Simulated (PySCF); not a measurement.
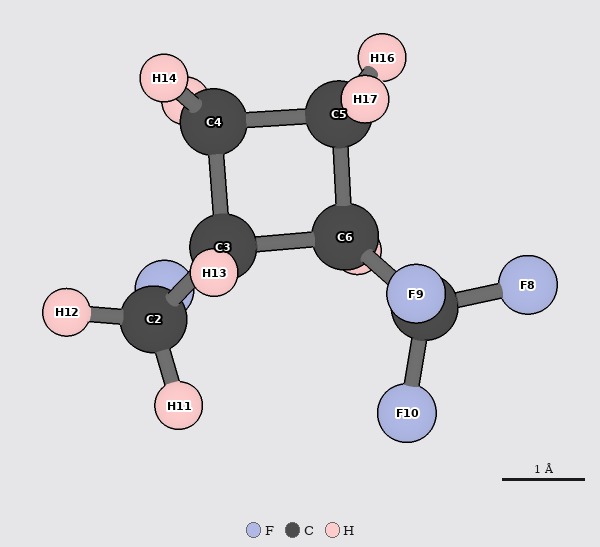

*The structure (ball-and-stick view, seen at a tilt; atoms are numbered from 1 in the order of the input).*

Bond lengths as drawn: C–C 1.50 to 1.54 Å, C–F 1.34 to 1.38 Å and C–H 1.10 Å.

## NMR shielding calculation, with input and output: C$_{6}$H$_{8}$F$_{4}$

C$_{6}$H$_{8}$F$_{4}$, computed with GIAO PBE0/pcSseg-1 NMR shielding, non-relativistic, gas phase (PySCF 2.14.0).

The geometry comes from this level: PBE0-D3(BJ)/def2-SVP. It belongs to a series of runs on one base structure; here: constitutional isomer. Figures and captions count atoms from 1; the log counts them from 0 in places.

The input:
```
{"job": {"kind": "nmr", "xc": "PBE0", "basis": "pcSseg-1"}, "charge": 0, "multiplicity": 1}
F      2.480037    -0.078287     0.699730
C      1.924292    -0.422886    -0.511807
C      0.512729     0.091130    -0.596678
C      0.237352     1.577171    -0.285857
C     -1.025193     1.148784     0.485124
C     -0.448321    -0.275033     0.552522
C     -1.368151    -1.439707     0.341058
F     -2.216613    -1.596824     1.360967
F     -2.104658    -1.298506    -0.770337
F     -0.675597    -2.580041     0.208876
H      1.940688    -1.522543    -0.600046
H      2.547841     0.006821    -1.314950
H      0.080098    -0.199722    -1.567722
H      0.114851     2.263701    -1.135537
H      1.007978     1.974131     0.390752
H     -1.246068     1.648246     1.438259
H     -1.922438     1.178598    -0.150458
H      0.111132    -0.449676     1.483444
```

The first line tells a small driver script what to run in PySCF; the rest is the geometry in Å.

Run as:
```bash
OMP_NUM_THREADS=1 python <driver script> task.json out
```

Output:
```
coarse grid: 15824 points
cycle   1  E = -631.8727064534  dE =  1.500e+00  |g| = 9.528e-01  |ddm| = 3.723e+00
cycle   2  E = -631.7341791129  dE =  1.385e-01  |g| = 1.379e+00  |ddm| = 1.281e+00
cycle   3  E = -632.0252060836  dE = -2.910e-01  |g| = 5.644e-02  |ddm| = 7.835e-01
cycle   4  E = -632.0255870195  dE = -3.809e-04  |g| = 3.685e-02  |ddm| = 7.182e-02
cycle   5  E = -632.0258831757  dE = -2.962e-04  |g| = 7.286e-03  |ddm| = 3.636e-02
cycle   6  E = -632.0258938596  dE = -1.068e-05  |g| = 1.521e-03  |ddm| = 7.214e-03
cycle   7  E = -632.0258942775  dE = -4.179e-07  |g| = 4.173e-04  |ddm| = 1.339e-03
final grid: 156640 points
cycle   8  E = -632.1124363346  dE = -6.678e-05  |g| = 9.105e-03  |ddm| = 3.601e-02
cycle   9  E = -632.1124240443  dE =  1.229e-05  |g| = 1.240e-02  |ddm| = 1.652e-02
cycle  10  E = -632.1124550065  dE = -3.096e-05  |g| = 9.316e-04  |ddm| = 9.211e-03
cycle  11  E = -632.1124551505  dE = -1.440e-07  |g| = 2.733e-04  |ddm| = 8.854e-04
cycle  12  E = -632.1124551619  dE = -1.134e-08  |g| = 7.664e-05  |ddm| = 2.364e-04
cycle  13  E = -632.1124551629  dE = -1.047e-09  |g| = 2.116e-05  |ddm| = 7.806e-05
cycle  14  E = -632.1124551630  dE = -8.276e-11  |g| = 4.546e-06  |ddm| = 1.628e-05
```

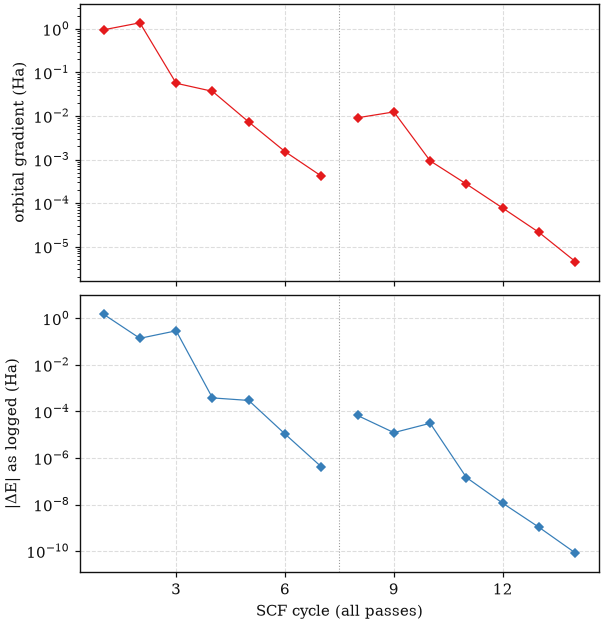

*Convergence of the self-consistent field: orbital gradient and size of the energy change against the SCF cycle. The dotted line marks the change from a coarse to the final integration grid.*

The first 7 cycles use a coarse grid, the final grid takes over at cycle 8, and the field converges after 14 cycles in all.

```
converged SCF energy = -632.1124551630

GIAO shielding tensors (ppm)
atom      isotropic    diamagn.    paramagn.     s11        s22        s33       span
  0 F      432.429     474.576     -42.147    407.968    428.950    460.370     52.401
  1 C      102.246     239.639    -137.393     71.085     86.318    149.336     78.251
  2 C      146.609     251.035    -104.426    133.678    147.307    158.843     25.165
  3 C      165.999     250.206     -84.207    149.603    170.434    177.959     28.356
  4 C      165.765     249.382     -83.617    153.542    166.750    177.004     23.462
  5 C      147.371     253.024    -105.653    126.700    148.198    167.214     40.514
  6 C       52.349     243.654    -191.306     48.461     49.420     59.166     10.705
  7 F      262.888     471.085    -208.197    178.172    268.479    342.012    163.840
  8 F      271.486     475.059    -203.573    185.406    282.907    346.145    160.739
  9 F      264.107     474.253    -210.146    179.589    266.110    346.621    167.032
 10 H       26.838      28.252      -1.414     22.404     27.218     30.892      8.488
 11 H       26.982      27.552      -0.570     22.098     26.827     32.020      9.921
 12 H       29.135      32.363      -3.227     26.694     28.818     31.894      5.200
 13 H       29.665      30.056      -0.391     25.504     26.181     37.309     11.805
 14 H       29.161      30.707      -1.546     25.674     28.055     33.753      8.079
 15 H       29.503      29.638      -0.135     25.505     26.219     36.785     11.280
 16 H       29.336      30.582      -1.246     25.937     28.460     33.610      7.673
 17 H       28.501      31.863      -3.362     25.614     29.263     30.626      5.011
```

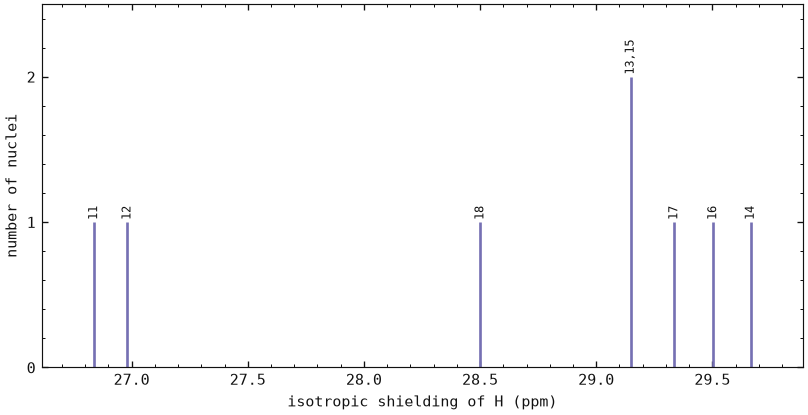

*Isotropic shieldings of the hydrogen nuclei in this fixed geometry, labelled by atom number; shielding grows to the right, so chemical shift grows to the left.*

The least shielded is H11 (26.8 ppm), the most shielded H14 (29.7 ppm).

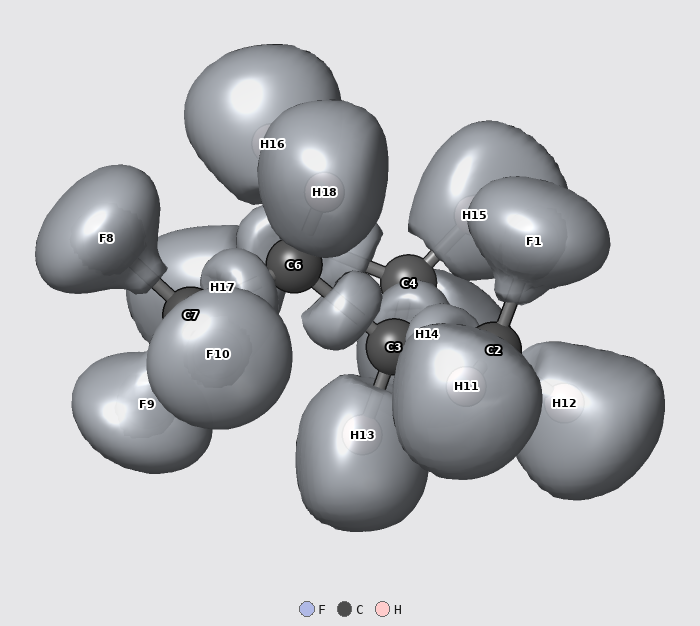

*Isosurface of the ELF at 0.75 (grey), seen at an oblique angle. Only the valence region is drawn (cores and ρ < 0.01 e/Å³ removed).*

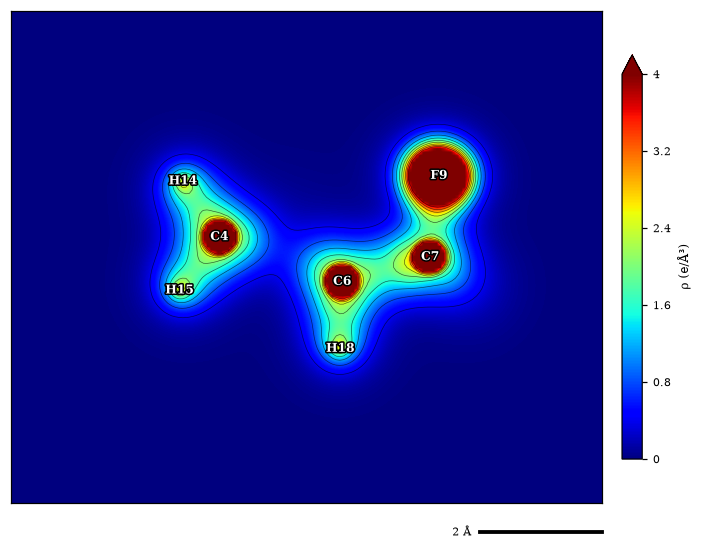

*Electron density on the plane of atoms H14, C4 and H15.*

Atoms in the plane: C, F and H. C–C (1.50 Å): ρ is about 1.8 e/Å³ halfway. C–H (1.10 Å): ρ is about 1.9 e/Å³ halfway.

Key numbers:

- outcome: converged
- total energy: −632.112455 hartree
- HOMO: −9.12 eV
- LUMO: 1.36 eV
- dipole moment: 2.11 D
- isotropic shielding, F: 262.9 to 432.4 ppm
- isotropic shielding, C: 52.3 to 166.0 ppm
- isotropic shielding, H: 26.8 to 29.7 ppm
- hardware: 1 CPU thread, shared host
- wall time: 81 s
- peak memory: 1 GiB

Hardware: one thread of Arm Neoverse N1. The machine was shared with other jobs.
